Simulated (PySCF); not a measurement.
```xyz
17
charge 0, multiplicity 1
C     2.5548    0.4347    0.1592
N     1.2921    0.3524   -0.0006
C     0.6455   -0.9069   -0.1267
C    -0.7230   -0.7225   -0.7298
C    -1.2803    0.6595   -0.6981
C    -1.3287    1.1016    0.5512
C    -0.9535    0.1477    1.6204
C    -0.6077   -1.0526    0.7351
H     2.9470    1.3953    0.4085
H     3.2250   -0.4289    0.0442
H     1.1468   -1.8597   -0.3565
H    -1.1160   -1.5340   -1.4361
H    -1.5117    1.3175   -1.5201
H    -1.6836    2.1032    0.8289
H    -0.0570    0.5554    2.1334
H    -1.7470   -0.2070    2.3212
H    -0.6148   -2.0633    1.2402
```

Geometry: a frame of a GFN2-xTB molecular-dynamics simulation, not a minimum.

What structure does this define?

The molecule is C₇H₉N. SMILES: `C=N[C@@H]1[C@@H]2C=CC[C@@H]21`. Independent rings (smallest set): 1 of 3 members, 1 of 5 members. Among its groups: alkene, imine. Coordination, clear cases only: 3 C trigonal planar; 1 N bent; 1 C tetrahedral.

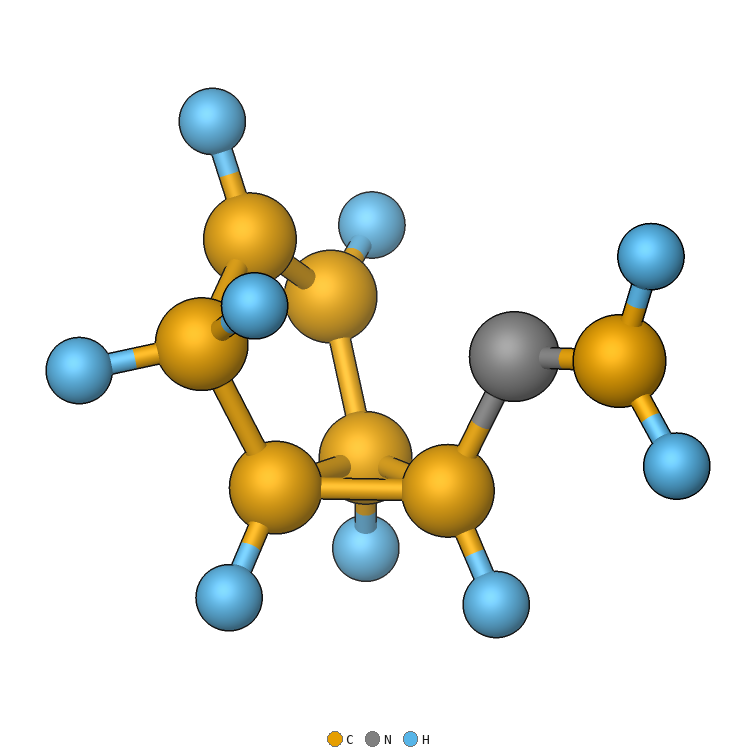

The PBE0/pcSseg-1 NMR shielding run behind this (17 atoms in its input) took 70 s on one thread (processor not recorded).
